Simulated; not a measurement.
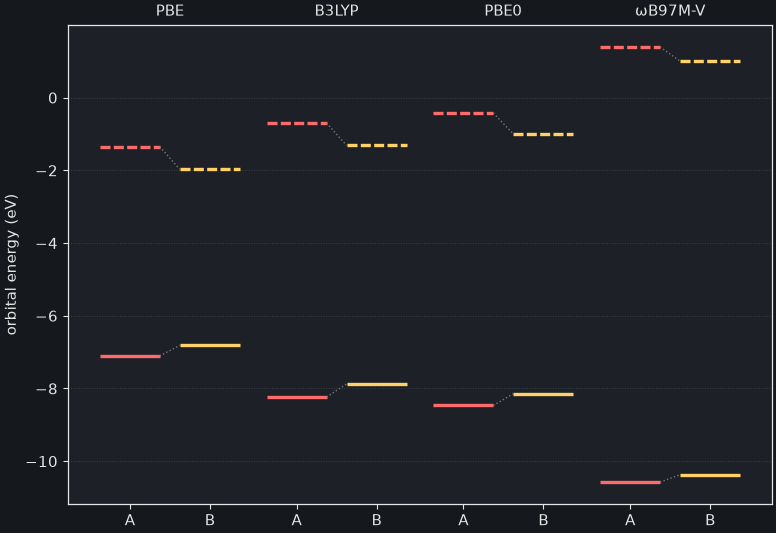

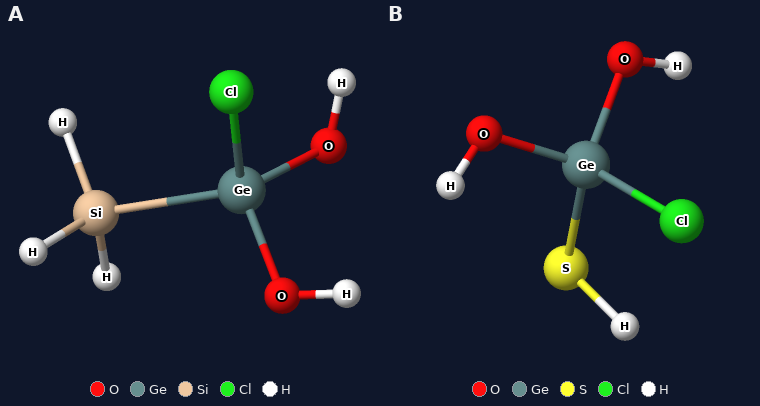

One change: A, GeSiH₅O₂Cl (SMILES [OH][Ge]([OH])([SiH3])[Cl]), becomes B, GeH₃SO₂Cl (SMILES [OH][Ge]([OH])([SH])[Cl]). SiH₃ on Ge is replaced by SH. HOMO (solid) and LUMO (dashed) computed in def2-TZVPP at PBE0-D4/def2-TZVP geometries, both minima by their frequencies, gas phase. Empty levels above zero depend strongly on the basis.

### What does the change do to HOMO and LUMO?

PBE: the HOMO rises by 0.29 eV, the LUMO falls by 0.63 eV, and the separation goes from 5.76 to 4.84 eV. B3LYP: the HOMO rises by 0.36 eV, the LUMO falls by 0.62 eV, and the separation goes from 7.54 to 6.56 eV. PBE0: the HOMO rises by 0.32 eV, the LUMO falls by 0.57 eV, and the separation goes from 8.04 to 7.15 eV. ωB97M-V: the HOMO rises by 0.20 eV, the LUMO falls by 0.39 eV, and the separation goes from 11.97 to 11.38 eV.

### Do the functionals agree on the effect?

They agree on the direction for both levels; the HOMO shift lies between 0.20 and 0.36 eV and the LUMO shift between −0.63 and −0.39 eV, while the separations themselves differ by up to 6.5 eV between functionals.
